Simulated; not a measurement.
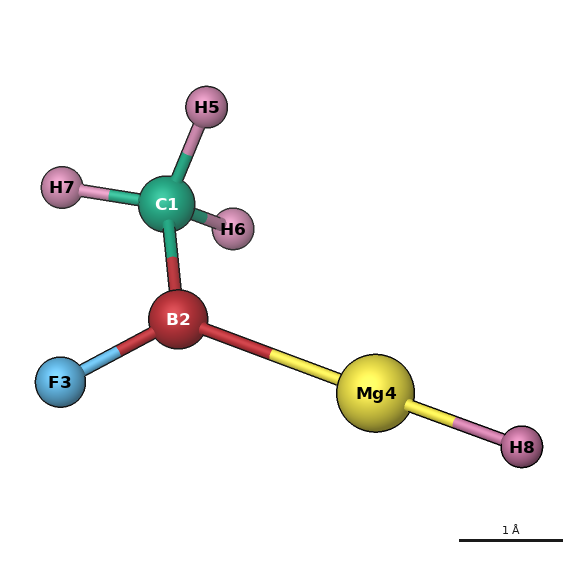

Numbered structure. The computed structure is the end point of a PBE0-D4/def2-TZVP optimisation. No frequency run is at hand to confirm it as a minimum.

Give the bond lengths.

```tsv
bond	length (Å)
C1–B2	1.568
C1–H5	1.097
C1–H6	1.097
C1–H7	1.094
B2–F3	1.342
B2–Mg4	2.327
Mg4–H8	1.716
```

Time and hardware: a run of the PBE0-D4/def2-TZVP relaxation behind this (8 atoms in its input) took 43 s on 2 threads of Arm Neoverse V1. The host was shared, and the program was a development build.
